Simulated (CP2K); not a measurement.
# CH2F2OSi (SMILES F[Si]1(F)CO1) at GFN2-xTB

What is the vertical ionisation energy of CH2F2OSi at GFN2-xTB? 

The results are computed with CP2K 2026.2.

2 further runs of the same task are left out: 2 set aside as unsound or not needed.

### 1 The structure to begin with

The species is CH2F2OSi (7 atoms), meant as a singlet with charge 0. SMILES: `F[Si]1(F)CO1`. The coordinates come from a GFN2-xTB relaxation.

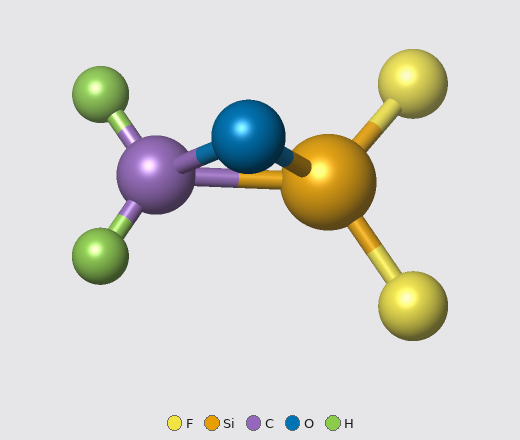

Viewed from a chosen angle; fluorine yellow, silicon amber, carbon purple, oxygen blue, hydrogen green.

### 2 Energy and forces at GFN2-xTB

Contents of molecule.xyz:

```xyz
7

F      0.721570    -1.280570     1.617620
Si     0.118270    -0.782180     0.241350
F     -0.548310    -2.080600    -0.374090
C     -0.284140     0.942720    -0.198250
O      0.955090     0.229390    -0.701640
H     -0.019020     1.779030     0.431330
H     -0.943470     1.192210    -1.016320
```

Contents of job.inp:

```
&GLOBAL
   PROJECT job
   RUN_TYPE ENERGY_FORCE
   PRINT_LEVEL MEDIUM
&END GLOBAL

&FORCE_EVAL
   METHOD QUICKSTEP
   &DFT
      &QS
         METHOD XTB
         EPS_DEFAULT 1.0E-10
         &XTB
            GFN_TYPE TBLITE
            &TBLITE
               METHOD GFN2
            &END TBLITE
            CHECK_ATOMIC_CHARGES F
         &END XTB
      &END QS
      &POISSON
         PERIODIC NONE
         POISSON_SOLVER ANALYTIC
      &END POISSON
      &SCF
         SCF_GUESS ATOMIC
         EPS_SCF 1.0E-06
         MAX_SCF 150
         ADDED_MOS 2
         &DIAGONALIZATION
            ALGORITHM STANDARD
         &END DIAGONALIZATION
         &MIXING
            METHOD DIRECT_P_MIXING
            ALPHA 0.4
         &END MIXING
         &SMEAR ON
            METHOD FERMI_DIRAC
            ELECTRONIC_TEMPERATURE [K] 300
         &END SMEAR
      &END SCF
      &PRINT
         &MOMENTS
            PERIODIC F
            REFERENCE COM
            MAX_MOMENT 1
         &END MOMENTS
         &MO ON
            ENERGIES T
            OCCUPATION_NUMBERS T
            NDIGITS 6
            &EACH
               QS_SCF 0
            &END EACH
            ADD_LAST NUMERIC
         &END MO
         &HIRSHFELD OFF
         &END HIRSHFELD
      &END PRINT
   &END DFT
   &SUBSYS
      &CELL
         ABC 17.9 19.9 18.6
         PERIODIC NONE
      &END CELL
      &TOPOLOGY
         COORD_FILE_NAME molecule.xyz
         COORD_FILE_FORMAT XYZ
         &CENTER_COORDINATES
         &END CENTER_COORDINATES
      &END TOPOLOGY
   &END SUBSYS
   &PRINT
      &FORCES ON
      &END FORCES
   &END PRINT
&END FORCE_EVAL
```

On the command line:

```sh
OMP_NUM_THREADS=1 cp2k.psmp job.inp > job.out
```

The log of the run:

```text
CP2K| version string:                                       CP2K version 2026.2
[...]
 GLOBAL| Method name                                                        CP2K
[...]
 GLOBAL| Run type                                                   ENERGY_FORCE
[...]
                             - Atoms:                                          7
[...]
                             - Spherical basis functions:                     27
[...]
 Number of electrons:                                                         30
[...]
  *** SCF run converged in    18 steps ***
[...]
  Fermi energy:                                                -0.24353823995934
[...]
 TB_DIPOLE| Moment [Debye]         -1.68256858       1.22015381       0.59036966
 TB_DIPOLE| Derivative [a.u.]       0.00000000       0.00000000       0.00000000
[...]
 ENERGY| Total FORCE_EVAL ( QS ) energy [hartree]            -18.505604290811764
 FORCES| Atomic forces [hartree/bohr]
 FORCES|   Atom     x               y               z               |f|
 FORCES|      1  1.39073941E-04 -5.57536235E-05  2.04494319E-04   2.53511251E-04
 FORCES|      2 -1.26982476E-04  1.29379712E-04 -5.10634948E-04   5.41859492E-04
 FORCES|      3  9.55413240E-05  1.50825456E-04  1.04254284E-04   2.06749652E-04
 FORCES|      4 -5.86883857E-05 -4.73818024E-05 -6.58232166E-05   1.00110227E-04
 FORCES|      5 -3.51666026E-05 -2.14686539E-04  2.16259879E-04   3.06749629E-04
 FORCES|      6  3.59805484E-05 -1.68615800E-06  5.87044461E-05   6.88741968E-05
 FORCES|      7 -4.97583490E-05  3.93029545E-05 -7.25476333E-06   6.38219956E-05
 FORCES| Sum    -1.13617611E-16  2.99510850E-17 -6.19807889E-17
 FORCES| Total atomic force                                       1.32844448E-16
[...]
```

Run time: 0.42 s. Hardware: 1 thread of Arm Neoverse N1, shared host; peak memory 0.14 GiB.

### 3 The doublet cation

molecule.xyz is that of step 2.

Contents of molecule.inp:

```
&GLOBAL
    PROJECT molecule
    RUN_TYPE ENERGY_FORCE
    PRINT_LEVEL MEDIUM
&END GLOBAL

&FORCE_EVAL
    METHOD QS
    &DFT
        CHARGE 1
        MULTIPLICITY 2
        UKS T
        # Quickstep
        &QS
            METHOD XTB
            EPS_DEFAULT 1.0E-10
            &XTB
                GFN_TYPE TBLITE
                &TBLITE
                    METHOD GFN2
                &END TBLITE
                CHECK_ATOMIC_CHARGES F
            &END XTB
        &END QS
        &POISSON
            PERIODIC NONE
            POISSON_SOLVER ANALYTIC
        &END POISSON
        # self-consistent field
        &SCF
            SCF_GUESS ATOMIC
            EPS_SCF 1.0E-06
            MAX_SCF 150
            ADDED_MOS 4
            &DIAGONALIZATION
                ALGORITHM STANDARD
            &END DIAGONALIZATION
            &MIXING
                METHOD DIRECT_P_MIXING
                ALPHA 0.4
            &END MIXING
        &END SCF
        # extra output
        &PRINT
            &MOMENTS
                PERIODIC F
                REFERENCE COM
                MAX_MOMENT 1
            &END MOMENTS
            &MO ON
                ENERGIES T
                OCCUPATION_NUMBERS T
                NDIGITS 6
                &EACH
                    QS_SCF 0
                &END EACH
                ADD_LAST NUMERIC
            &END MO
            &HIRSHFELD OFF
            &END HIRSHFELD
        &END PRINT
    &END DFT
    # atoms, cell and kinds
    &SUBSYS
        &CELL
            ABC 17.9 19.9 18.6
            PERIODIC NONE
        &END CELL
        &TOPOLOGY
            COORD_FILE_NAME molecule.xyz
            COORD_FILE_FORMAT XYZ
            &CENTER_COORDINATES
            &END CENTER_COORDINATES
        &END TOPOLOGY
    &END SUBSYS
    # extra output
    &PRINT
        &FORCES ON
        &END FORCES
    &END PRINT
&END FORCE_EVAL
```

On the command line:

```sh
OMP_NUM_THREADS=1 cp2k.psmp -i molecule.inp -o molecule.out
```

The log of the run:

```text
CP2K| version string:                                       CP2K version 2026.2
[...]
 GLOBAL| Method name                                                        CP2K
[...]
 GLOBAL| Run type                                                   ENERGY_FORCE
[...]
                             - Atoms:                                          7
[...]
                             - Spherical basis functions:                     27
[...]
 Number of electrons:                                                         15
[...]
  *** SCF run converged in    20 steps ***
[...]
  Fermi energy:                                                -0.70498164818420
[...]
 TB_DIPOLE| Moment [Debye]         -2.11025235       4.48005397      -0.45262968
 TB_DIPOLE| Derivative [a.u.]       0.00000000       0.00000000       0.00000000
[...]
 ENERGY| Total FORCE_EVAL ( QS ) energy [hartree]            -17.944511578207841
 FORCES| Atomic forces [hartree/bohr]
 FORCES|   Atom     x               y               z               |f|
 FORCES|      1 -1.05159205E-02  1.19709187E-02 -1.58984958E-02   2.25088793E-02
 FORCES|      2  2.70427660E-02 -9.00051570E-02  1.84666663E-02   9.57771228E-02
 FORCES|      3  4.13838318E-03  2.14279759E-02  7.03756571E-03   2.29305843E-02
 FORCES|      4  3.90393459E-02  3.98835666E-02 -4.11669011E-02   6.93504374E-02
 FORCES|      5 -4.77720282E-02  1.74018808E-02  2.36189984E-02   5.60611204E-02
 FORCES|      6 -8.89830173E-04  2.84257699E-03  1.18671318E-02   1.22352302E-02
 FORCES|      7 -1.10427161E-02 -3.52176196E-03 -3.92496532E-03   1.22372276E-02
 FORCES| Sum    -7.28583860E-17  5.63785130E-18  2.08166817E-17
 FORCES| Total atomic force                                       7.59833140E-17
[...]
```

Wall time 0.46 s (1 thread of Arm Neoverse N1, shared host); peak memory 0.14 GiB.

### 4 Results

Level: GFN2-xTB.

| quantity | value |
| --- | --- |
| singlet CH2F2OSi: total energy | -18.50560 Eh |
| singlet CH2F2OSi: dipole moment (from atomic charges alone) | 2.16 D |
| singlet CH2F2OSi: HOMO energy | -11.56 eV |
| singlet CH2F2OSi: LUMO energy | -5.73 eV |
| singlet CH2F2OSi: HOMO–LUMO gap | 5.83 eV |
| singlet CH2F2OSi: largest force on an atom | 0.028 eV/Å |
| doublet cation: total energy | -17.94451 Eh |
| doublet cation: HOMO energy (highest over α and β) | -19.39 eV |
| doublet cation: LUMO energy (lowest over α and β) | -18.97 eV |
| doublet cation: largest force on an atom | 4.925 eV/Å |
| vertical ionisation energy (to the doublet cation) | 15.268 eV |

What this shows: Removing an electron at fixed nuclei costs 15.27 eV (1473 kJ/mol). xTB total energies overstate such differences by several eV unless an empirical shift is taken off; none is applied here. The dipole (singlet CH2F2OSi) comes from point charges on the atoms alone, without atomic dipoles, so it is partial.
